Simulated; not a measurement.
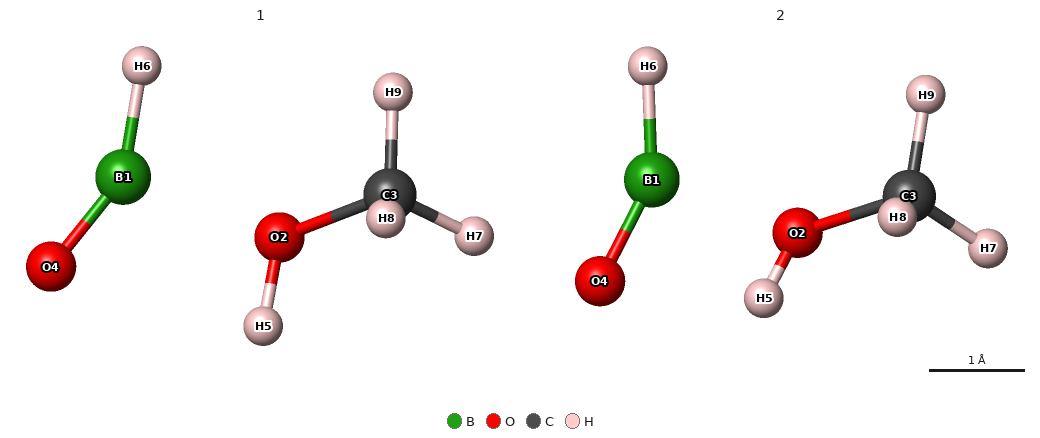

Two geometries of CH5BO2 (started from a transition state, displaced along its imaginary mode), drawn at one scale. One is the start of a relaxation, the other its converged end. Style: ball-and-stick. Shown face on.

Method: RKS PBE0-D4/def2-TZVP. Settings: force threshold 0.005 eV/Å; at most 200 steps.

Question: Which of the two is the end point?

Answer: Structure 1 is the relaxed one. After 14 accepted moves (17 points after the start) the energy has fallen by 115.8 kJ/mol. Largest force component: 13 eV/Å at the start, 0.0012 eV/Å at the end. The line search rejected the trial steps at points 3, 12, 16 of the run, counted from 0. H5 moves most after the best rigid fit: 0.36 Å. Largest moves by element: H 0.36 Å, O 0.34 Å, B 0.10 Å, C 0.02 Å. Some distances before and after: B1–H5 1.739 → 2.178 Å, O2–H5 0.812 → 0.967 Å, B1–O2 1.703 → 1.822 Å, O2–C3 1.444 → 1.427 Å. Among the angles between lasting bonds that change: C3–O2–H5 116.3° → 111.8°, O2–C3–H7 107.0° → 109.9°, O2–C3–H9 109.2° → 106.6°.

Cost: the PBE0-D4/def2-TZVP run behind this (9 atoms in its input) took 52 s (wall time) on 2 threads of Intel Xeon Platinum 8175M. Command: `dft run in.yaml --threads 2 --pin off --events-out ev --progress --plain --max-ram 4352MiB`. The host was shared, so the time is rough. The program was a development build.
